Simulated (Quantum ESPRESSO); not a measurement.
# Dipole at the next field: 1T-SnI2, 1 layer

How the rows were computed: Quantum ESPRESSO 7.5, LDA, GBRV ultrasoft; sawtooth field along the normal with dipole correction, ions clamped, threshold 1e-9 Ry; cell area 18.175 Å².

```
field (V/Å)  dipole (e Å a cell)
          0              0.00000
        0.1              0.05657
        0.2              0.11320
```

To predict: What is the dipole at 0.4 V/Å, and what electrostatic thickness 4πα/A follows from the rows?

**Worked estimate.** The slope is (0.11320 − (0.00000))/0.2 = 0.5660 e Å²/V, so 4πα/A = 180.95 × 0.5660/18.175 = 5.64 Å. Linear response gives p = 0.00000 + 0.5660 × (0.4) = 0.22640 e Å; a parabola through the three rows gives 0.22664.

What the calculation gave: p = 0.22654 e Å. The line misses by 0.1 % of the induced dipole and the parabola by 0.0 %. The response is linear over this range.

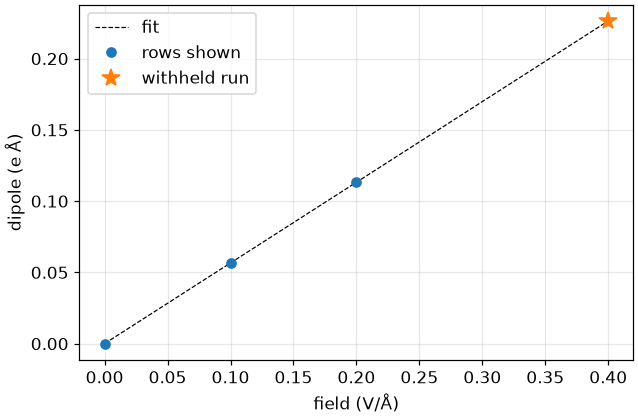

The rows shown, the fit and the withheld run.

Caveats: Electrons alone respond; local and semilocal functionals tend to overscreen.

Wall times in the study that this comes from, which may hold more runs than are used here (Quantum ESPRESSO's pw.x, SCF, LDA, SnI2, 3 atoms, k-mesh 6×6×1, cutoff 40 Ry): 4 runs, 23 to 32 s each, on 4 MPI ranks of Arm Neoverse V1, shared host.

[Logs are printed without paths, hosts, clocks, repeated set-up lines and the standing remarks that a program may print on its own settings, such as how far it seeks lower states.]
